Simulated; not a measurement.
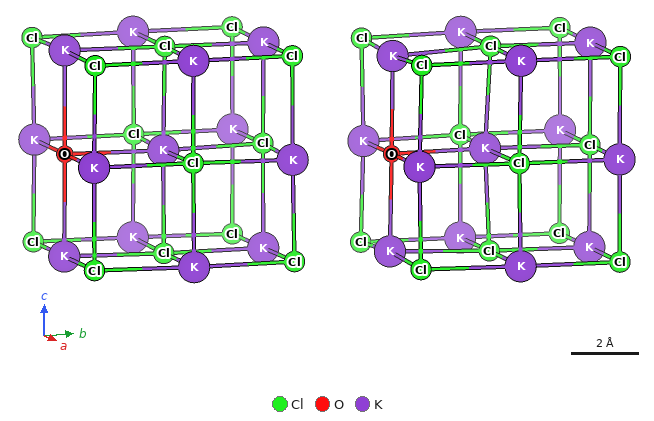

Two geometries of a defect cell of composition Cl31OK32, drawn at one scale. One is the start of a relaxation, the other its converged end. A ball-and-stick model of the atoms within 5.8 Å of the atom that moves most (axes of the cell of the calculation (origin shifted)), seen slightly off an axis.

These are results of an electronic-structure code, DFT, PBEsol, PAW, plane waves, not measurements. Settings: plane-wave cutoff 420 eV; k-point mesh 1 × 1 × 1; mesh shifted by (0.25, 0.25, 0.25); collinear spin; atoms relaxed in a fixed cell; force threshold 0.03 eV/Å; at most 80 steps.

Which one is relaxed?

Answer. The right one is the relaxed one. The atoms of the start lie slightly off their symmetric places, so part of the fall in energy undoes that. After 2 geometry steps the energy has fallen by 0.191 eV per cell of the calculation. Largest force component: 0.28 eV/Å at the start, 0.012 eV/Å at the end. The largest moves, 0.17 Å, are those of K atoms. By element the largest moves are K 0.17 Å, Cl 0.09 Å, O 0.02 Å. The lattice vectors keep their values. Among the contacts that change: K–O 3.155 → 2.975 Å, K–O 3.134 → 2.981 Å, Cl–K 3.133 → 3.285 Å, K–O 3.098 → 2.951 Å. Among the angles between lasting bonds that change: Cl–K–Cl 91.3° → 87.1°, Cl–K–Cl 178.2° → 174.5°, Cl–K–O 90.1° → 93.7°. The run may lie on a higher electronic state than the lowest, so the end point isn't shown to be the ground-state structure.

Time and hardware: the PBEsol relaxation behind this (64 atoms in its input) needed 17 s of wall time on one NVIDIA GB200 GPU, with 8 threads of Arm Neoverse V2. The command was `dft run in.yaml --threads 8 --pin off --max-ram 118750MiB --runs-dir r --events-out ev --progress --plain --backend cuda --devices 0, --max-vram 170GiB`. The host was shared with other jobs. The program was a development build.
